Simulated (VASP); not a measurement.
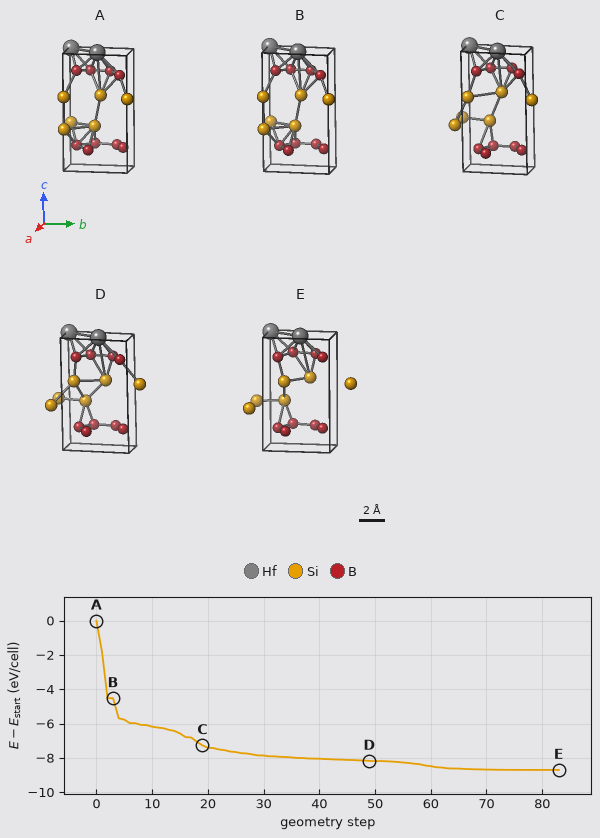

Frames of a relaxation of a crystal of HfSi$_{2}$B$_{4}$ (a generated structure, set up in P1), marked on the history of the run. A ball-and-stick model of the cell of the calculation, reduced to other axes, seen slightly off an axis. Lengths and directions refer to the drawn axes.

The run lets cell and atoms move.

All numbers below come from VASP, Kohn-Sham DFT of a periodic cell, PBE, VASP PAW PBE potentials, recommended.

The input:
```
SYSTEM = HfSi2B4
  PREC = Normal
  ENCUT = 520
  EDIFF = 1E-5
  ISMEAR = 0
  SIGMA = 0.15
  LREAL = Auto
  LASPH = .True.
  NELM = 80
  ALGO = Fast
  ISIF = 3
  LWAVE = .False.
  LCHARG = .False.
  GGA = PE
  IBRION = 2
  NSW = 110
  EDIFFG = -0.03
  ISYM = 0
  KPAR = 8
```

Launched with:
```bash
cat potpaw_PBE.64/Hf_pv/POTCAR potpaw_PBE.64/Si/POTCAR potpaw_PBE.64/B/POTCAR > POTCAR
mpirun -np 8 vasp_std > vasp.out
```

> Describe the path.

The run was cut off at its time limit before the relaxation converged, so the last structure is only a point on the way. The atom that moves furthest relative to the cell is a Si atom (1.84 Å roughly along [−1 1 0]). Largest moves by element: Si 1.84 Å, B 0.52 Å, Hf 0.25 Å. The drawn cell changes as follows: a 3.077 → 3.109 Å (+1.0 %), b 5.243 → 5.477 Å (+4.5 %), c 9.680 → 9.294 Å (−4.0 %), α 89.5° → 89.6°, β 88.1° → 90.1°, γ 88.5° → 90.0°; the volume changes by +1.4 %. Near-neighbour distances that change, for instance: B–Si 2.444 → 4.345 Å, Si–Si 3.945 → 2.334 Å, B–Si 2.594 → 4.060 Å, Si–Si 3.765 → 2.456 Å. New bonds form: Si–Si (3.73 → 2.44 Å), Si–Si (3.76 → 2.46 Å), Si–Si (3.94 → 2.33 Å). Bond angles that change, for instance: Si–Si–B 62.2° → 105.9°, Si–Si–B 129.5° → 88.1°, Si–B–B 127.6° → 108.6°. The space group stays P1 (No. 1). After 83 geometry steps the energy has fallen by 8.699 eV per cell of the calculation. The largest force component goes from 11 to 0.062 eV/Å. Pressure: 13.58 GPa at the start and −0.03 GPa at the end. From step 0 to 3: a B atom moves most (0.34 Å), volume +6.0 %, energy −4.523 eV per cell of the calculation. From step 3 to 19: Si atoms move most (0.93 Å), volume −4.8 %, energy −2.740 eV per cell of the calculation. From step 19 to 49: a Si atom moves most (0.69 Å), volume −1.9 %, energy −0.907 eV per cell of the calculation. From step 49 to 83: a Si atom moves most (0.74 Å), volume +2.5 %, energy −0.530 eV per cell of the calculation.

| step | E − E(0), meV/atom | largest force component, eV/Å | pressure, GPa | volume, Å³/atom |
| --- | --- | --- | --- | --- |
| 0 | 0.00 | 11.3007 | 13.58 | 11.145 |
| 1 | -129.02 | 4.0940 | -9.72 | 12.724 |
| 2 | -322.71 | 1.5497 | -6.14 | 11.826 |
| 3 | -323.04 | 1.5725 | -5.96 | 11.810 |
| 4 | -406.33 | 1.5479 | -1.12 | 11.271 |
| 5 | -412.01 | 1.6135 | 1.33 | 11.107 |
| 6 | -426.50 | 0.8680 | 0.64 | 11.139 |
| 7 | -426.75 | 0.7555 | 0.65 | 11.136 |
| 8 | -433.88 | 0.3796 | -0.48 | 11.210 |
| 9 | -434.87 | 0.5571 | -0.95 | 11.249 |
| 10 | -441.40 | 0.3965 | 0.04 | 11.194 |
| 14 | -458.90 | 1.0913 | 1.43 | 11.232 |
| 18 | -503.42 | 0.9872 | -2.17 | 11.508 |
| 22 | -536.30 | 0.5369 | -0.74 | 11.329 |
| 25 | -546.91 | 0.4095 | 1.15 | 11.095 |
| 29 | -560.94 | 0.3915 | 0.28 | 11.029 |
| 33 | -566.83 | 0.3449 | -0.30 | 11.025 |
| 37 | -571.68 | 0.2752 | 1.04 | 10.932 |
| 41 | -576.16 | 0.2309 | -0.11 | 10.986 |
| 45 | -579.75 | 0.2298 | 0.24 | 10.964 |
| 48 | -582.34 | 0.2296 | -0.74 | 11.046 |
| 52 | -585.30 | 0.3414 | 0.79 | 10.994 |
| 56 | -592.23 | 0.5235 | 0.23 | 11.156 |
| 60 | -605.51 | 0.5207 | -0.42 | 11.284 |
| 64 | -615.48 | 0.3527 | -0.44 | 11.341 |
| 68 | -618.89 | 0.2511 | -0.14 | 11.334 |
| 71 | -620.05 | 0.1857 | 0.19 | 11.305 |
| 75 | -621.05 | 0.1011 | 0.08 | 11.299 |
| 79 | -621.26 | 0.0592 | 0.05 | 11.301 |
| 83 | -621.37 | 0.0617 | -0.03 | 11.305 |

The PBE cell relaxation behind this (14 atoms in its input) was stopped at its time limit after 62 min of wall time on 8 MPI ranks of Intel Xeon Platinum 8259CL (Skylake/Cascade Lake). The host was shared with other jobs, which can slow a run.
